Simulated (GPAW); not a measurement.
# honeycomb PAs monolayer: dipole along the normal against field, fitted and tested on a withheld row

System: honeycomb PAs monolayer, 1 As and 1 P in the cell. Cell as run: a = 3.458, b = 3.458, c = 17.323 Å, angles 90.0, 90.0, 120.0°, 2 atoms. From the study “Screening of a field by honeycomb PAs monolayer”.

Method: GPAW, PAW setups; layer in a repeated cell with vacuum, relaxation of atoms and in-plane cell; induced dipole against applied field (GPAW 26.7.0). Settings shared by all rows: cutoff 400 eV. The levels nearest the Fermi level on the mesh lie 1.84 eV apart, so the slab is gapped there: the smearing puts the Fermi level inside the gap, and from either face the ionisation energy is the work function plus 0.90 eV. Both are Kohn-Sham levels on the mesh, and semilocal gaps are too small, so the affinity tends to come out too large and the ionisation energy too small. The relaxation of atoms and cell ran in a fully periodic cell without the dipole layer, so the atoms of this polar layer felt a small spurious field. The layer's cell and atoms come from the relaxation; spin-orbit coupling and temperature are left out.

Computed values, one withheld:

| field (V/Å) | dipole along the normal (e·Å) |
| --- | --- |
| -0.2 | -0.0726 |
| -0.1 | ? |
| -0.05 | -0.0394 |
| 0 | -0.0283 |
| 0.05 | -0.0172 |
| 0.1 | -0.0061 |
| 0.2 | 0.0161 |
| 0.3 | 0.0384 |

Fit the rows given and predict the dipole along the normal at field = -0.1 V/Å.

**Law.** In a weak field the induced dipole is proportional to the field, so the points should lie on a straight line whose intercept is the permanent dipole. In symbols, p = c0 + c1 F, with dipole along the normal in e·Å.

**Fit.** Least squares on 7 rows: the means are 0.0571429 for F and -0.0155857 for the value; the sums about the means are Sxx = 0.162143 and Sxy = 0.0359943. So c1 = Sxy/Sxx = 0.221991 and c0 = -0.0155857 − c1 × 0.0571429 = -0.028271.

```csv
field (V/Å),computed,fit,computed − fit
-0.2,-0.0726,-0.07267,0.00007
-0.05,-0.0394,-0.03937,-0.00003
0,-0.0283,-0.02827,-0.00003
0.05,-0.0172,-0.01717,-0.00003
0.1,-0.0061,-0.00607,-0.00003
0.2,0.0161,0.01613,-0.00003
0.3,0.0384,0.03833,0.00007
```

The slope, 0.222 e Å²/V, is the response of the cell; times 14.40 eV Å it is a polarisability volume α of 3.2 Å³. Over the cell's area of 10.36 Å², 4πα/A = 3.88 Å, which in a slab model is d (1 − 1/ε).

**Prediction.** At field = -0.1 V/Å the law predicts -0.05047 e·Å. The computed value is -0.0505 e·Å, within one unit of its last digit of the prediction. The row lies between fitted rows, so this is an interpolation. The miss is of the size of the rounding of the printed values.

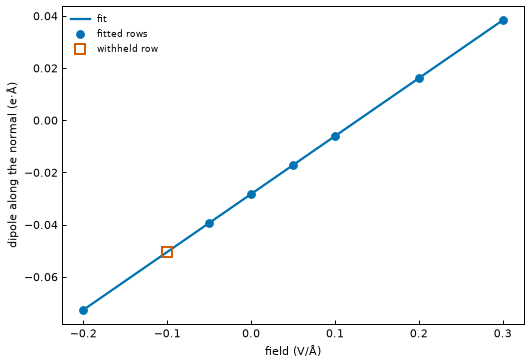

The rows, the fitted law and the withheld row.

Wall times in the study that this comes from, which may hold more runs than are used here (GPAW, whole script, PBE, AsP, 2 atoms, k-mesh 9×9, cutoff 400 eV): 8 runs, 4.4 to 13 s each, on 1 thread of Arm Neoverse V2, shared host.

[Logs are printed without paths, hosts, clocks, repeated set-up lines and the standing remarks that a program may print on its own settings, such as how far it seeks lower states.]

[Hosts, paths, dates, database ids (printed as entryN), source tags and the programs' standing remarks are cut or masked in the printed files.]
